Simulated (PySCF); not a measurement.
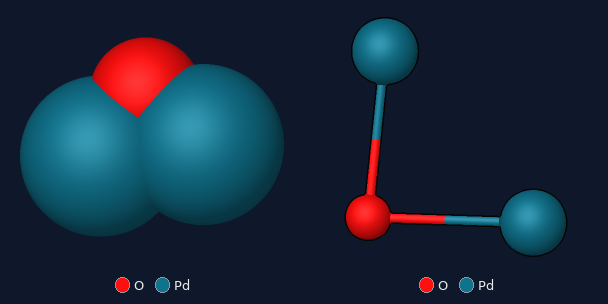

Two views of one molecule.

Charge 0, singlet. The geometry was computed by an optimisation with PBE0/def2-TZVP with core potentials.

> Give the formula.

Pd2O, 3 atoms: 2 palladium and 1 oxygen.

> How many bonds of each kind are drawn?

2 O–Pd. Sticks follow a distance rule.

> Which point group does it belong to?

C2v.

More results for the same structure follow; atom numbers are the same in all pictures, views and colours differ.

**Electronic properties**

Level of theory: RKS-based PBE0, O def2-TZVP, Pd def2-TZVP with ECP28; scalar-relativistic core potentials; density fitting (PySCF 2.14.0).

> Estimate the HOMO–LUMO gap.

2.55 eV.

> What is the harmonic zero-point energy?

8.2 kJ/mol.

> Estimate the mean static polarisability.

65.1 bohr³.

> What is the HOMO energy (Kohn–Sham orbital)?

−5.91 eV.

**Charges**

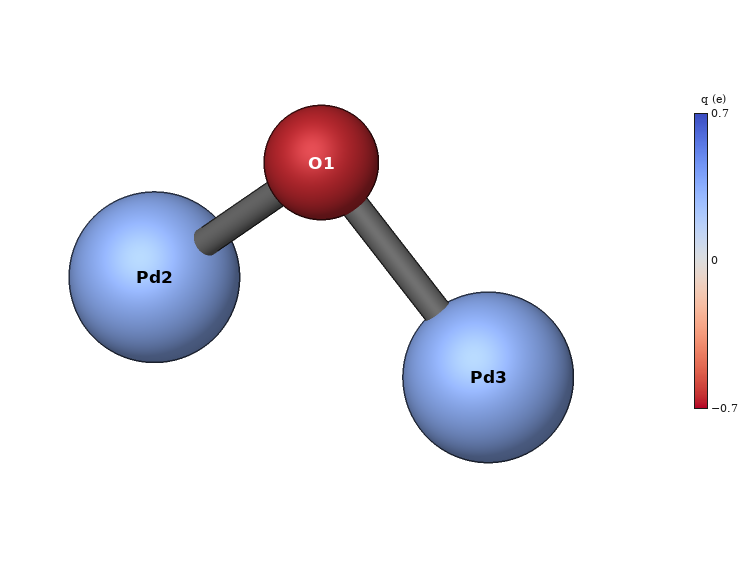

Atoms are coloured by their Mulliken charges. Level of theory: RKS-based PBE0, O def2-TZVP, Pd def2-TZVP with ECP28; scalar-relativistic core potentials; density fitting (PySCF 2.14.0).

Give the Mulliken charges atom by atom.

```
atom  value (e)
  O1      −0.65
 Pd2       0.33
 Pd3       0.33
```

**Dipole moment**

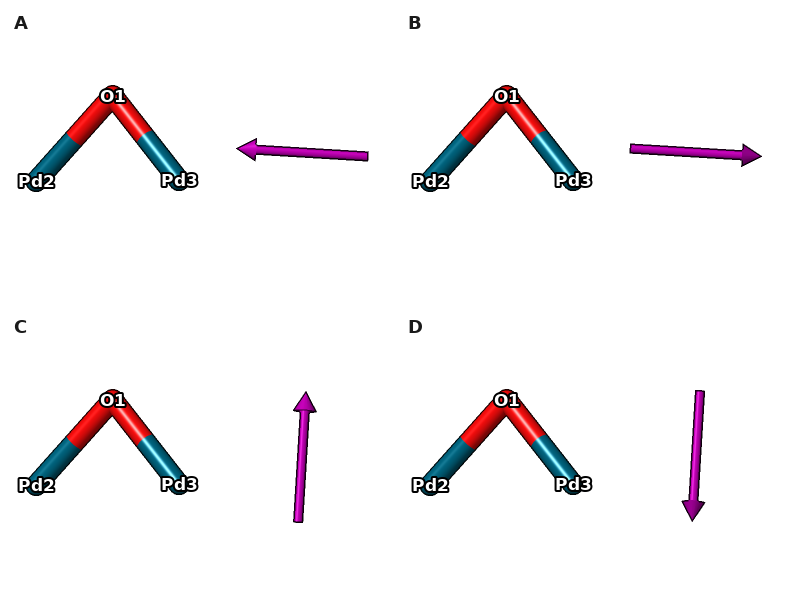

The same molecule four times, each with an arrow. Level of theory: RKS-based PBE0, O def2-TZVP, Pd def2-TZVP with ECP28; scalar-relativistic core potentials; density fitting (PySCF 2.14.0).

> Which arrow points along the dipole moment, from the negative to the positive end?

D. The dipole moment is 2.55 D; it points from the side of O1 to the side of Pd2, Pd3 (the outermost atoms at the two ends).

Mulliken values depend strongly on the basis set and can even reverse the polarity of a bond. The search tried a few shapes and spins; others may lie lower.

The PySCF run behind this (3 atoms in its input) needed 30 s of wall time on 2 threads of Intel Xeon 6975P-C (Granite Rapids). The host was shared, so the time is rough.
